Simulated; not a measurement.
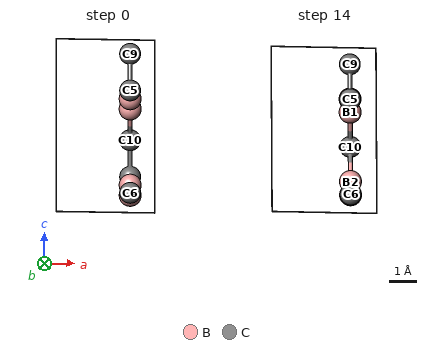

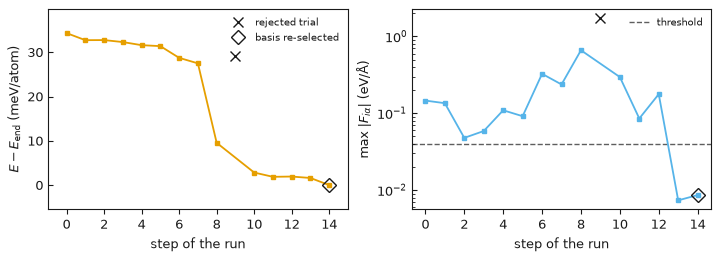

First and last geometry of a relaxation of solid B2C3 (a generated structure, set up in Pc) (coarse preliminary run), with the history of the run. Style: ball-and-stick. Shown: the cell of the calculation, along the b axis.

All numbers below come from an electronic-structure code, DFT PBE, scalar-relativistic, plane waves, PAW.

The input:
```yaml
crystal:
  lattice:
    - [3.7740098343, 0.0, 0.0]
    - [0.0, 5.6942885448, 0.0]
    - [-0.1013027926, 0.0, 6.5983098221]
  atoms:
    - { symbol: B, position: [0.7500312931, 0.6521626836, 0.5998441629] }
    - { symbol: B, position: [0.7499577197, 0.6219376675, 0.1588958261] }
    - { symbol: B, position: [0.7499577197, 0.3780623325, 0.6588958261] }
    - { symbol: B, position: [0.7500312931, 0.3478373164, 0.0998441629] }
    - { symbol: C, position: [0.7499511665, 0.1338563526, 0.7073797649] }
    - { symbol: C, position: [0.7502886172, 0.0914885577, 0.1142766605] }
    - { symbol: C, position: [0.7502886172, 0.9085114423, 0.6142766605] }
    - { symbol: C, position: [0.7499511665, 0.8661436474, 0.2073797649] }
    - { symbol: C, position: [0.7495398898, 0.1811306598, 0.9192756016] }
    - { symbol: C, position: [0.7495398898, 0.8188693402, 0.4192756016] }
basis:
  ecutwfc: 420
kpoints:
  mp_grid: { grid: [4, 4, 4] }
hamiltonian:
  xc: pbe
scf:
  occupations: { method: gaussian, width: 0.1 }
  lower_state_search: "off"
output:
  forces: true
  stress: true
  eigenvalues: true
relax:
  adjacent_minimum: "off"
  f_tol: 0.04
  max_steps: 70
  cell: { stress_tol: 0.4 }
```

Run as
```bash
dft run input.yaml --threads 1 --pin off --max-ram 2560MiB --backend cpu --events-out ev --progress --plain --runs-dir out
```

Read the history and describe the run.

It converged. After 12 accepted moves (14 points after the start) the energy has fallen by 34.3 meV per atom. Largest force component: 0.15 eV/Å at the start, 0.0086 eV/Å at the end. Pressure: 0.62 GPa at the start and 0.15 GPa at the end. The line search rejected the trial step at point 9 of the run. At 1 point the geometry stayed and the basis and grid were re-selected for the new cell (energy shift of 1.6 meV per atom at most each time). The largest moves relative to the cell, 0.21 Å, are those of B2 and B3. B3 goes along [0 −1 2]. Largest moves by element: B 0.21 Å, C 0.16 Å. Cell: a 3.774 → 4.005 Å (+6.1 %), b 5.694 → 5.727 Å (+0.6 %), c 6.599 → 6.311 Å (−4.4 %), β 90.9° → 91.4°. Volume +2.1 %. Among the contacts that change: B2–C10 2.052 → 1.623 Å, B1–C10 1.523 → 1.622 Å, B1–C7 1.463 → 1.421 Å, C6–C9 1.384 → 1.422 Å. New bonds form, among them: B2–C10 (2.05 → 1.62 Å), B3–C9 (2.05 → 1.62 Å). Among the angles between lasting bonds that change: B3–C5–C9 92.1° → 69.6°, B3–C5–C7 141.5° → 160.4°, B1–B3–C5 178.9° → 161.6°. The space group (tolerance 0.01 Å) goes from Pc (No. 7) to P2/c (No. 13).

Limits of the set-up: the k-point mesh is coarse for a cell with partly filled bands; layers or molecules are held without a dispersion correction, so their spacing is unreliable.

Cost: the PBE cell relaxation behind this (10 atoms in its input) took 5.4 min of wall time on one thread of Intel Xeon at 2.5 GHz (Skylake/Cascade Lake), with a peak memory of 0.42 GiB. The host was shared, and the program was a development build.
